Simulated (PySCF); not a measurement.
# Spin–spin coupling calculation, with input and output: NH3

The run: spin–spin coupling calculation of NH3 (ammonia). Method and program: HSE06/6-311+G(2d,p) indirect spin-spin coupling, non-relativistic, gas phase (PySCF 2.14.0).

Some settings of this run were made unusual or wrong on purpose. The geometry comes from this level: GFN2-xTB. Figures and captions count atoms from 1; the log counts them from 0 in places.

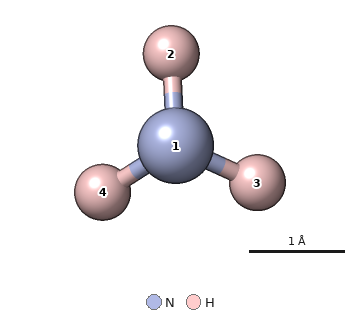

*The structure as given in the input (ball-and-stick view, seen at a tilt; atoms are numbered from 1 in the order of the input).*

Bond lengths as drawn: H–N 1.01 Å.

The input:
```
{"job": {"kind": "j", "xc": "HSE06", "basis": "6-311+G(2d,p)", "scf": {"aux": "cc-pvdz-ri", "max_cycle": 79}}, "charge": 0, "multiplicity": 1}
N      0.005567     0.002694     0.269341
H      0.924501    -0.196064    -0.106804
H     -0.630350    -0.700539    -0.086466
H     -0.289484     0.898682    -0.098925
```

The first line tells a small driver script what to run in PySCF; the rest is the geometry in Å.

Hardware: 1 CPU thread, shared host.

Launch command:
```bash
OMP_NUM_THREADS=1 python <driver script> task.json out
```

Log:
```
final grid: 27112 points
cycle   1  E = -56.4853510168  dE = -8.078e-02  |g| = 3.780e-01  |ddm| = 1.096e+00
cycle   2  E = -56.4481279893  dE =  3.722e-02  |g| = 5.612e-01  |ddm| = 6.011e-01
cycle   3  E = -56.5171693361  dE = -6.904e-02  |g| = 1.758e-02  |ddm| = 3.733e-01
cycle   4  E = -56.5172333186  dE = -6.398e-05  |g| = 3.742e-03  |ddm| = 1.740e-02
cycle   5  E = -56.5172359131  dE = -2.595e-06  |g| = 2.114e-04  |ddm| = 2.932e-03
cycle   6  E = -56.5172359250  dE = -1.195e-08  |g| = 1.875e-05  |ddm| = 2.785e-04
cycle   7  E = -56.5172359251  dE = -9.052e-11  |g| = 1.378e-06  |ddm| = 2.264e-05
converged SCF energy = -56.5172359251

Indirect spin-spin couplings (Hz)
  i      j    bonds     total        FC       PSO       DSO        SD
  0 N    1 H    1    -55.505   -52.333    -2.920    -0.099    -0.153
  0 N    2 H    1    -55.523   -52.352    -2.919    -0.099    -0.153
  0 N    3 H    1    -55.527   -52.355    -2.919    -0.099    -0.153
  1 H    2 H    2    -10.509   -11.282     5.411    -5.274     0.636
  1 H    3 H    2    -10.511   -11.283     5.410    -5.274     0.636
  2 H    3 H    2    -10.478   -11.247     5.415    -5.279     0.634
```

What the run reported:

| quantity | value |
| --- | --- |
| outcome | converged |
| total energy | −56.517236 hartree |
| HOMO | −7.24 eV |
| LUMO | 0.33 eV |
| dipole moment | 1.63 D |
| wall time | 0.98 s |
| peak memory | 0.25 GiB |

Diagnosis:

Some settings of this run were drawn to be unusual or wrong. It converged; results that depend on the unusual settings are not reference values.

Hardware used: one thread of Arm Neoverse V1. The machine was shared with other jobs.
